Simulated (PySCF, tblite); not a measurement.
**C₅H₈F₂SeSi: geometry, infrared bands and NMR shifts**

What infrared bands and NMR shifts should C₅H₈F₂SeSi (`C=C(C)[C@@H]1[Se][C@@H](F)[Si@H]1F`) show?

The runs use tblite 0.8.0 and PySCF 2.14.0, with density-fitted response routines of our own; the level of theory stands in each step. All values are computed, except where a source is named. Atoms are numbered from 0 throughout.

### 1 The starting structure

17 atoms, charge 0, multiplicity 1; geometry from: force field or distance geometry start.

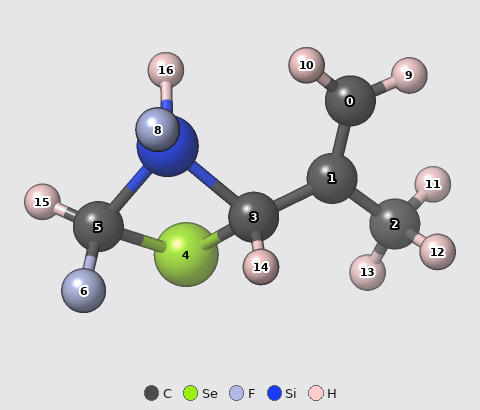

The starting geometry (carbon dark grey, selenium green, fluorine light blue, silicon blue, hydrogen pink), atoms numbered.

### 2 Geometry optimisation with GFN2-xTB

Job settings and geometry (Å):

```
{"job": {"kind": "relax", "xc": "GFN2-xTB", "basis": "xTB"}, "charge": 0, "multiplicity": 1}
C     -1.499000    -1.248600     0.471600
C     -1.166800    -0.035300     0.005500
C     -2.244700     0.729200    -0.672000
C      0.202600     0.523000     0.161200
Se     1.110100     0.933400    -1.490700
C      2.682000     0.453900    -0.462300
F      3.125500     1.542700     0.285700
Si     1.576400    -0.714900     0.482100
F      1.969700    -0.870900     2.106900
H     -2.525800    -1.608700     0.338500
H     -0.745400    -1.842300     0.979500
H     -2.998700     0.086900    -1.149100
H     -2.785600     1.297700     0.159000
H     -1.849600     1.434700    -1.439500
H      0.259300     1.398800     0.875300
H      3.486200    -0.056800    -1.018900
H      1.396800    -2.010700    -0.226000
```

Run with:

```console
OMP_NUM_THREADS=1 python probes_run.py task.json out
```

This one command runs all jobs of the session in turn.

Log:

```text
step      E/eV     max force
  0    -792.75444    2.465
  1    -792.99803    0.905
  2    -793.08611    0.907
  3    -793.13494    0.538
  4    -793.17487    0.446
  5    -793.19766    0.444
  6    -793.22782    0.413
  7    -793.24462    0.286
  8    -793.25709    0.241
  9    -793.26656    0.321
 10    -793.27628    0.301
 11    -793.28376    0.179
 12    -793.28932    0.171
 13    -793.29374    0.152
 14    -793.29809    0.192
 15    -793.30276    0.170
 16    -793.30705    0.178
 17    -793.31038    0.137
 18    -793.31327    0.141
 19    -793.31644    0.182
 20    -793.31998    0.179
 21    -793.32370    0.196
 22    -793.32722    0.179
 23    -793.33017    0.145
 24    -793.33232    0.107
 25    -793.33388    0.092
 26    -793.33542    0.087
 27    -793.33751    0.114
 28    -793.34030    0.146
 29    -793.34325    0.171
 30    -793.34552    0.129
 31    -793.34691    0.074
 32    -793.34779    0.065
 33    -793.34854    0.057
 34    -793.34919    0.067
 35    -793.34977    0.059
 36    -793.35040    0.080
 37    -793.35121    0.083
 38    -793.35221    0.074
 39    -793.35312    0.068
 40    -793.35381    0.062
 41    -793.35442    0.061
 42    -793.35517    0.069
 43    -793.35611    0.090
 44    -793.35703    0.085
 45    -793.35773    0.059
 46    -793.35831    0.066
 47    -793.35902    0.071
 48    -793.36006    0.084
 49    -793.36125    0.086
 50    -793.36223    0.060
 51    -793.36296    0.056
 52    -793.36358    0.061
 53    -793.36422    0.061
 54    -793.36494    0.077
 55    -793.36553    0.071
 56    -793.36605    0.063
 57    -793.36651    0.051
 58    -793.36713    0.050
 59    -793.36759    0.067
 60    -793.36816    0.056
 61    -793.36847    0.037
 62    -793.36872    0.033
 63    -793.36895    0.043
 64    -793.36925    0.055
 65    -793.36954    0.044
 66    -793.36976    0.038
 67    -793.36991    0.037
 68    -793.37005    0.039
 69    -793.37018    0.037
 70    -793.37029    0.022
 71    -793.37036    0.024
 72    -793.37042    0.024
 73    -793.37049    0.020
 74    -793.37055    0.016
 75    -793.37060    0.011
 76    -793.37063    0.014
 77    -793.37066    0.016
 78    -793.37069    0.016
 79    -793.37073    0.018
 80    -793.37077    0.017
 81    -793.37080    0.014
 82    -793.37083    0.011
 83    -793.37086    0.013
 84    -793.37090    0.017
 85    -793.37096    0.021
 86    -793.37103    0.024
 87    -793.37110    0.021
 88    -793.37116    0.016
 89    -793.37123    0.022
 90    -793.37128    0.022
 91    -793.37133    0.016
 92    -793.37136    0.014
 93    -793.37139    0.016
 94    -793.37142    0.016
 95    -793.37146    0.017
 96    -793.37150    0.020
 97    -793.37157    0.023
 98    -793.37165    0.024
 99    -793.37174    0.021
100    -793.37180    0.019
101    -793.37185    0.021
102    -793.37192    0.024
103    -793.37199    0.020
104    -793.37203    0.010
105    -793.37204    0.008
```

Relaxation path: (not every step is listed)

| step | energy from step 0 (eV) | largest force (eV/Å) |
| --- | --- | --- |
| 0 | 0.0000 | 2.4652 |
| 1 | -0.2436 | 0.9051 |
| 2 | -0.3317 | 0.9068 |
| 3 | -0.3805 | 0.5382 |
| 4 | -0.4204 | 0.4460 |
| 5 | -0.4432 | 0.4438 |
| 6 | -0.4734 | 0.4126 |
| 7 | -0.4902 | 0.2858 |
| 8 | -0.5026 | 0.2410 |
| 17 | -0.5559 | 0.1371 |
| 26 | -0.5810 | 0.0872 |
| 35 | -0.5953 | 0.0588 |
| 44 | -0.6026 | 0.0845 |
| 53 | -0.6098 | 0.0614 |
| 62 | -0.6143 | 0.0329 |
| 71 | -0.6159 | 0.0241 |
| 80 | -0.6163 | 0.0166 |
| 89 | -0.6168 | 0.0219 |
| 98 | -0.6172 | 0.0239 |
| 100 | -0.6174 | 0.0191 |
| 101 | -0.6174 | 0.0209 |
| 102 | -0.6175 | 0.0237 |
| 103 | -0.6175 | 0.0196 |
| 104 | -0.6176 | 0.0102 |
| 105 | -0.6176 | 0.0081 |

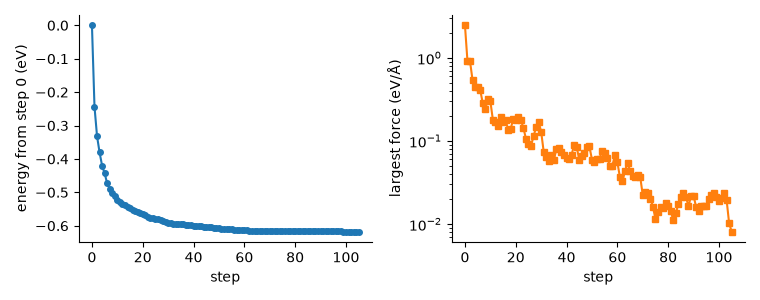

Energy and largest force along the relaxation.

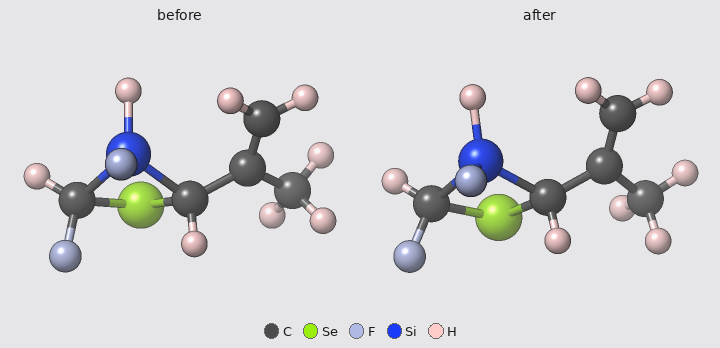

The geometry before (left) and after (right).

Close pairs (by a distance rule), those that changed most:

```
   bond  before (Å)  after (Å)  change (Å)
 C3–Se4       1.929      2.046      +0.117
 Si7–F8       1.679      1.608      -0.071
 C5–Si7       1.866      1.925      +0.059
 C2–H12       1.143      1.090      -0.053
 Se4–C5       1.939      1.984      +0.045
Si7–H16       1.488      1.448      -0.039
 C3–H14       1.131      1.096      -0.035
 C3–Si7       1.877      1.907      +0.031
```

The final coordinates are the input of the step that follows.

### 3 Infrared spectrum with GFN2-xTB

Job settings and geometry (Å):

```
{"job": {"kind": "ir", "xc": "GFN2-xTB", "basis": "xTB"}, "charge": 0, "multiplicity": 1}
C     -1.590478    -1.405524     0.288744
C     -1.252208    -0.159607    -0.009729
C     -2.215118     0.817484    -0.610317
C      0.105320     0.388930     0.239876
Se     1.027984     1.128628    -1.429546
C      2.655800     0.462937    -0.511130
F      3.309894     1.485815     0.122803
Si     1.630708    -0.680405     0.649758
F      2.084543    -0.599622     2.190332
H     -2.589971    -1.769112     0.123197
H     -0.895157    -2.098811     0.729911
H     -3.177819     0.355360    -0.807787
H     -2.358712     1.666578     0.057236
H     -1.804076     1.202149    -1.547735
H      0.030984     1.256835     0.904986
H      3.359728     0.029057    -1.222995
H      1.671581    -2.068661     0.239172
```

Log:

```text
mode    cm-1     km/mol
  1      33.2      0.76
  2      41.6      0.84
  3     106.0      1.09
  4     125.0      4.41
  5     142.9      6.45
  6     161.1      7.55
  7     197.6      1.55
  8     223.7      1.97
  9     257.9      9.47
 10     342.2      3.17
 11     368.7     41.82
 12     388.8     16.12
 13     471.9      5.55
 14     563.9      8.43
 15     570.9      6.40
 16     597.2     82.89
 17     611.7     48.32
 18     686.0     55.59
 19     711.2      7.90
 20     730.2     33.07
 21     837.3    227.55
 22     889.8     44.04
 23     919.2      4.91
 24     971.2      9.49
 25     982.5     77.71
 26     996.7     33.76
 27    1028.3      2.81
 28    1047.6     24.70
 29    1052.1     41.09
 30    1167.9      9.69
 31    1252.8     27.20
 32    1276.2     29.43
 33    1394.2     13.68
 34    1413.4      1.20
 35    1466.4      7.57
 36    1471.1      4.38
 37    1710.3     12.98
 38    2392.6    209.82
 39    2892.1      9.74
 40    2947.3     22.16
 41    2961.7     37.12
 42    3010.3     16.93
 43    3054.8     22.98
 44    3107.1     15.31
 45    3132.9     43.36
```

The strongest bands and the atoms that carry them (share of the mass-weighted mode):

```csv
cm⁻¹,km/mol,atoms
597,82.9,H16 76 %
612,48.3,"H16 64 %, C5 18 %"
686,55.6,"C5 35 %, H16 19 %, Si7 18 %, H15 11 %"
837,227.6,"F8 47 %, Si7 43 %"
890,44.0,"H9 39 %, H10 34 %, C0 23 %"
982,77.7,"H15 38 %, C5 27 %, F6 16 %"
2393,209.8,H16 97 %
3133,43.4,"H9 52 %, H10 38 %"
```

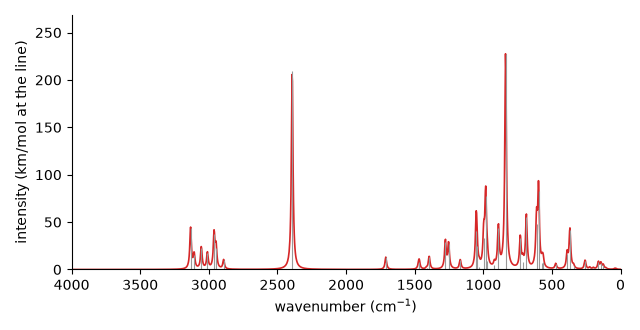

The infrared spectrum from these modes, unscaled. Lines are broadened to a width of 14 cm⁻¹ (Lorentzian).

### 4 Nuclear shieldings: PBE0/pcSseg-1

The job, as its differences from that of step 3:

```diff
@@ -1,2 +1,2 @@
-{"job": {"kind": "ir", "xc": "GFN2-xTB", "basis": "xTB"}, "charge": 0, "multiplicity": 1}
+{"job": {"kind": "nmr", "xc": "PBE0", "basis": "pcSseg-1"}, "charge": 0, "multiplicity": 1}
 C     -1.590478    -1.405524     0.288744
```

Level: GIAO PBE0/pcSseg-1 NMR shielding, non-relativistic, gas phase.

Log:

```text
coarse grid: 70024 points
cycle   1  E = -3084.8563409979  dE =  4.572e-02  |g| = 9.817e-01  |ddm| = 4.014e+00
cycle   2  E = -3084.7436869264  dE =  1.127e-01  |g| = 1.205e+00  |ddm| = 1.349e+00
cycle   3  E = -3084.9568576600  dE = -2.132e-01  |g| = 2.234e-01  |ddm| = 9.707e-01
cycle   4  E = -3084.9643665751  dE = -7.509e-03  |g| = 4.845e-02  |ddm| = 1.790e-01
cycle   5  E = -3084.9647642012  dE = -3.976e-04  |g| = 1.199e-02  |ddm| = 4.958e-02
cycle   6  E = -3084.9648005466  dE = -3.635e-05  |g| = 4.569e-03  |ddm| = 1.923e-02
cycle   7  E = -3084.9648063635  dE = -5.817e-06  |g| = 1.500e-03  |ddm| = 6.873e-03
final grid: 147224 points
cycle   8  E = -3084.9648279304  dE =  5.946e-07  |g| = 2.197e-03  |ddm| = 4.039e-03
cycle   9  E = -3084.9648257934  dE =  2.137e-06  |g| = 3.633e-03  |ddm| = 5.286e-03
cycle  10  E = -3084.9648290352  dE = -3.242e-06  |g| = 3.520e-04  |ddm| = 3.485e-03
cycle  11  E = -3084.9648290663  dE = -3.118e-08  |g| = 3.777e-05  |ddm| = 3.536e-04
cycle  12  E = -3084.9648290667  dE = -3.556e-10  |g| = 8.760e-06  |ddm| = 4.455e-05
converged SCF energy = -3084.9648290667

GIAO shielding tensors (ppm)
atom      isotropic    diamagn.    paramagn.     s11        s22        s33       span
  0 C       66.249     253.553    -187.304    -33.738     86.395    146.089    179.827
  1 C       33.811     258.524    -224.713    -88.771     32.851    157.354    246.125
  2 C      159.635     246.110     -86.475    143.519    149.469    185.917     42.397
  3 C      125.841     255.320    -129.478     59.018    145.159    173.347    114.329
  4 Se    1337.813    3001.332   -1663.519    704.113   1325.601   1983.725   1279.612
  5 C       80.165     252.061    -171.896     29.412     81.525    129.559    100.146
  6 F      392.926     471.321     -78.396    344.244    358.034    476.499    132.255
  7 Si     358.175     876.577    -518.402    328.147    364.898    381.480     53.334
  8 F      329.159     465.916    -136.757    248.225    356.254    382.998    134.774
  9 H       26.393      30.378      -3.984     23.599     24.962     30.619      7.021
 10 H       26.558      32.614      -6.056     23.728     24.641     31.304      7.576
 11 H       29.840      28.883       0.957     25.589     27.942     35.987     10.397
 12 H       29.941      28.557       1.384     26.064     28.282     35.477      9.413
 13 H       30.003      29.601       0.402     24.367     32.476     33.166      8.799
 14 H       26.182      32.382      -6.200     22.549     25.378     30.617      8.068
 15 H       25.019      29.546      -4.527     19.348     26.667     29.043      9.695
 16 H       26.387      28.929      -2.542     23.361     24.344     31.458      8.096
```

Run time: 54 s. Hardware: 1 thread of Arm Neoverse V1, shared host; peak memory 0.94 GiB.

The references, computed at this level on geometries of the same kind, shield at (ppm): 1H TMS 31.72, 13C TMS 186.9, 29Si TMS 349.2, 19F CFCl3 170.9, 77Se Me2Se 1758. Their shielding less the atom's gives the shift. The references are single molecules in the gas phase, so shifts against H2O, NH3, PH3, H3PO4 or CFCl3 are not on the usual liquid scales and can be off by tens of ppm. Atoms listed in one row are averaged.

```csv
atoms,environment,σ (ppm),δ (ppm)
C1,fully substituted alkene carbon,33.8,153.1
C0,terminal =CH2 carbon,66.2,120.7
C5,sp3 CH bonded to F and Se and Si,80.2,106.8
C3,allylic sp3 CH bonded to Se and Si,125.8,61.1
C2,allylic methyl carbon,159.6,27.3
H15,hydrogen on an sp3 CH bonded to F and Se and Si,25.02,6.70
H14,hydrogen on an allylic sp3 CH bonded to Se and Si,26.18,5.54
H16,"hydrogen on a silicon bonded to 2 C, F, in a 4-membered ring",26.39,5.33
H9,hydrogen on a terminal =CH2 carbon,26.39,5.32
H10,hydrogen on a terminal =CH2 carbon,26.56,5.16
"H11, H12, H13",hydrogen on an allylic methyl carbon,29.93,1.79
Se4,"selenium bonded to 2 C, in a 4-membered ring",1338,420
F8,fluorine bonded to Si,329.2,-158.2
F6,fluorine on an sp3 carbon,392.9,-222.0
Si7,"silicon bonded to 2 C, F, H, in a 4-membered ring",358.2,-9.0
```

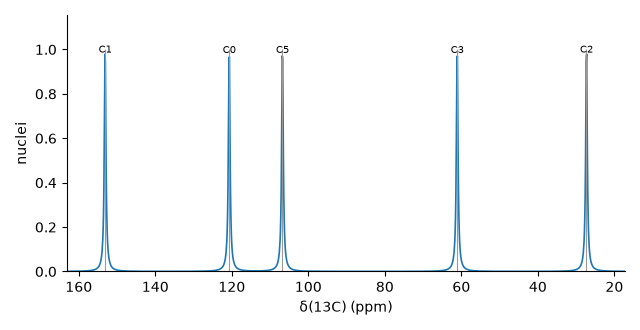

13C lines at the computed shifts, without couplings. Lines are broadened to a width of 0.50 ppm (Lorentzian).

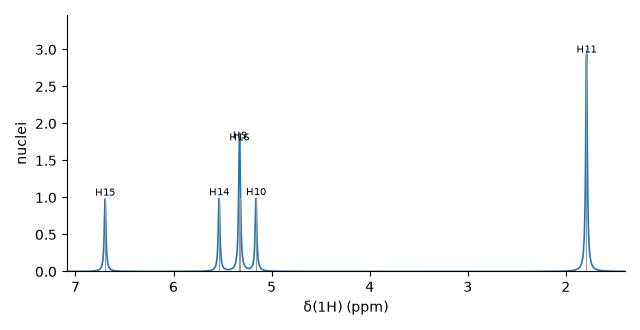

1H lines at the computed shifts, without couplings. Lines are broadened to a width of 0.02 ppm (Lorentzian).

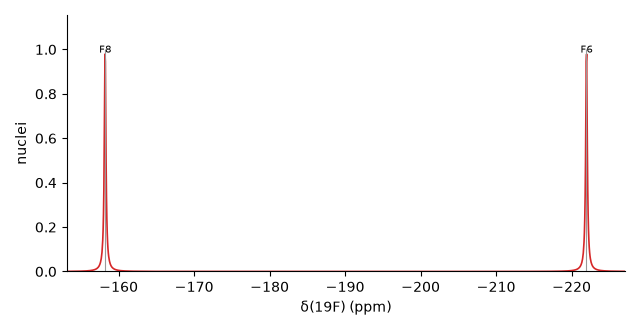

19F lines at the computed shifts, without couplings. Lines are broadened to a width of 0.26 ppm (Lorentzian).

Charges from the same density, by scheme (e):

| atoms | Mulliken | IAO | Hirshfeld | ESP fit |
| --- | --- | --- | --- | --- |
| C0 | -0.07 | -0.33 | -0.11 | -0.64 |
| C1 | -0.34 | 0.04 | 0.00 | 0.60 |
| C2 | -0.14 | -0.42 | -0.12 | -0.76 |
| C3 | -0.53 | -0.49 | -0.12 | -0.90 |
| Se4 | -0.09 | 0.10 | 0.04 | -0.05 |
| C5 | -0.12 | -0.22 | -0.05 | 0.01 |
| F6 | -0.30 | -0.30 | -0.12 | -0.18 |
| Si7 | 1.14 | 1.20 | 0.43 | 0.54 |
| F8 | -0.40 | -0.52 | -0.20 | -0.22 |

Mulliken charges:

C0 -0.07; C1 -0.34; C2 -0.14; C3 -0.53; Se4 -0.09; C5 -0.12; F6 -0.30; Si7 1.14; F8 -0.40; H9 0.11; H10 0.11; H11 0.12; H12 0.13; H13 0.14; H14 0.19; H15 0.15; H16 -0.09

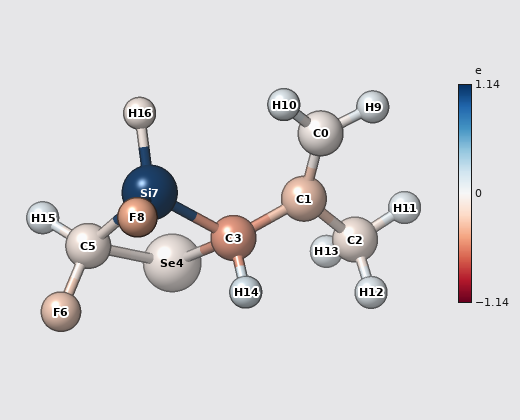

Mulliken charges, as colours on the atoms.

Mayer bond orders: C0–C1 1.97, C1–C2 1.04, C1–C3 0.99, C3–Se4 0.97, Se4–C5 1.04, C5–F6 0.86, C5–Si7 0.78, Si7–F8 0.98, Si7–C3 0.83.

Ring of atoms C3, Se4, C5, Si7: NICS(0) -7.2, NICS(1) -2.9, NICS(1)zz 2.9 ppm (means of both faces; NICS(1) differs between them: -5.4 and -0.5).

### 5 Outcome

| quantity | value |
| --- | --- |
| strongest single infrared mode (GFN2-xTB) | 837 cm⁻¹, 228 km/mol |
| zero-point energy (GFN2-xTB) | 72.5 kcal/mol |
| 13C shifts against TMS (PBE0/pcSseg-1) | 153.1, 120.7, 106.8, 61.1, 27.3 ppm |
| 1H shifts against TMS (PBE0/pcSseg-1, means over atoms taken as alike) | 6.70, 5.54, 5.33, 5.32, 5.16, 1.79 ppm |
| 77Se shifts against Me2Se (PBE0/pcSseg-1) | 420 ppm |
| 19F shifts against CFCl3 (PBE0/pcSseg-1) | -158.2, -222.0 ppm |
| 29Si shifts against TMS (PBE0/pcSseg-1) | -9.0 ppm |

The optimisation took 105 steps and gained 0.618 eV; among the close pairs (by a distance rule), C3–Se4 changed most, from 1.929 to 2.046 Å. No mode is imaginary among the 45: a minimum at this level. The strongest single mode, at 837 cm⁻¹, moves mainly F8 and Si7. GFN2-xTB is a fitted tight-binding method: band positions and strengths are rough. Its intensities can rank the bands wrongly. C1 (fully substituted alkene carbon) lies farthest downfield among carbon, at 153.1 ppm; as expected for a trigonal carbon in a double bond. The most deshielded hydrogen is H15 (hydrogen on an sp3 CH bonded to F and Se and Si), at 6.70 ppm: its carbon carries F, hence the downfield position. At PBE0/pcSseg-1: Shielding is most anisotropic at Se4 (span 1280 ppm, paramagnetic term -1664 ppm). Spin-orbit coupling is left out, which matters for shieldings and couplings at and beside the heavy atoms.
